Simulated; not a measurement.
```yaml
crystal:
  periodic: [false, false, false]
  atoms:
    - {symbol: C, position_ang: [-0.420677, 0.662677, -0.094773]}
    - {symbol: O, position_ang: [-0.599234, -0.547665, -0.284072]}
    - {symbol: Ge, position_ang: [0.546217, -1.872318, -0.000786]}
    - {symbol: H, position_ang: [-0.567531, 1.259992, -1.137927]}
    - {symbol: H, position_ang: [0.582390, 0.869001, 0.296259]}
    - {symbol: H, position_ang: [-1.163942, 1.033535, 0.617631]}
    - {symbol: H, position_ang: [1.742825, -0.921621, 0.534736]}
basis:
  gaussian: {orbitals: def2-TZVPP}
hamiltonian: {xc: r2scan, dispersion: d4}
```

Geometry: moved along internal coordinates away from the minimum.

Work out the structure from the coordinates.

The molecule is CH₄GeO. SMILES: `C[O][GeH]`. Coordination: 1 C tetrahedral; 1 O bent; 1 Ge bent.

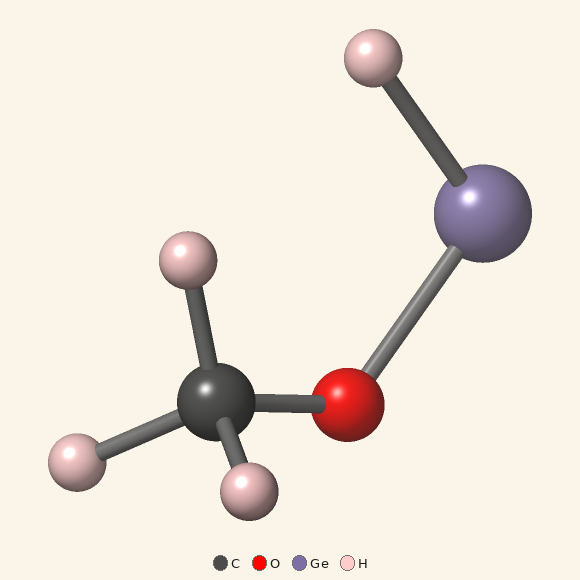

(Drawn from a calculation with the program.)

Time and hardware: the r2SCAN-D4/def2-TZVPP run behind this (7 atoms in its input) needed 1.6 s of wall time on 4 threads (processor not recorded). The program was a development build.
